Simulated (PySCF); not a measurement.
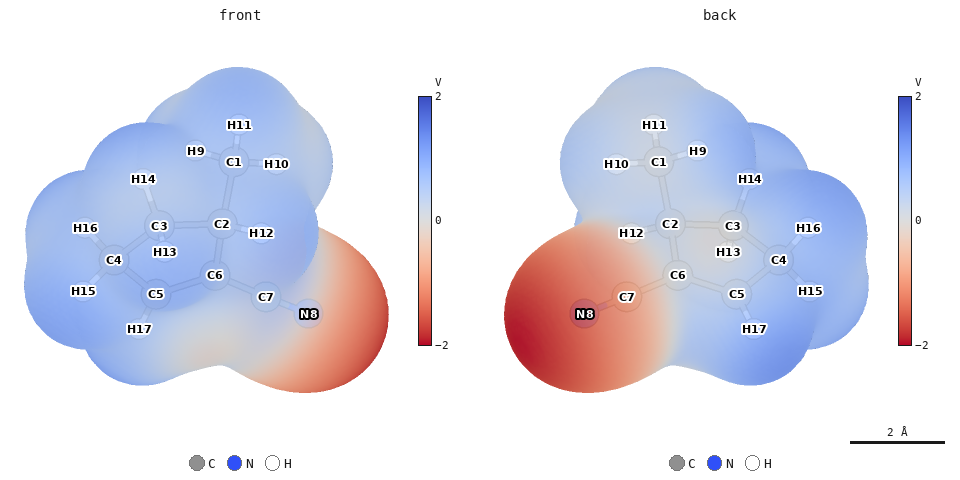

Figure. C7H9N (SMILES C[C@H]1CCC=C1C#N). The electrostatic potential painted on the density surface at 0.002 e/bohr³, seen from the front and from behind; red is negative and blue positive.

Geometry: GFN2-xTB.

The calculation used PySCF 2.14.0, PBE0/def2-SVPD, SCF density, gas phase.

```yaml
atoms:
  - { symbol: C, position_ang: [1.8338, -0.0235, 0.1101] }
  - { symbol: C, position_ang: [0.5167, 0.1974, -0.6347] }
  - { symbol: C, position_ang: [-0.2833, -1.1045, -0.8354] }
  - { symbol: C, position_ang: [-1.3460, -1.1196, 0.2762] }
  - { symbol: C, position_ang: [-1.4221, 0.3062, 0.7127] }
  - { symbol: C, position_ang: [-0.4225, 1.0318, 0.2091] }
  - { symbol: C, position_ang: [-0.1798, 2.3947, 0.4364] }
  - { symbol: N, position_ang: [0.0410, 3.5083, 0.6064] }
  - { symbol: H, position_ang: [1.6551, -0.5338, 1.0544] }
  - { symbol: H, position_ang: [2.3150, 0.9296, 0.3199] }
  - { symbol: H, position_ang: [2.5105, -0.6269, -0.4906] }
  - { symbol: H, position_ang: [0.7305, 0.6897, -1.5882] }
  - { symbol: H, position_ang: [-0.7730, -1.0883, -1.8095] }
  - { symbol: H, position_ang: [0.3634, -1.9792, -0.7974] }
  - { symbol: H, position_ang: [-2.3107, -1.4917, -0.0717] }
  - { symbol: H, position_ang: [-1.0425, -1.7457, 1.1206] }
  - { symbol: H, position_ang: [-2.1930, 0.6675, 1.3718] }
```

### Which sites attract a positive test charge, and which a negative one?

A positive charge is drawn to the negative regions and a negative charge to the positive ones. The most negative region (about −1.9 V) lies over N8, the most positive (about +1.2 V) over H17. N8 is a likely acceptor of a hydrogen bond.

Timing: the TDDFT PBE0/def2-SVPD run behind this (17 atoms in its input) took 81 s of wall time on one thread of Arm Neoverse N1, with a peak memory of 0.95 GiB. The host was shared with other jobs, which can slow a run.
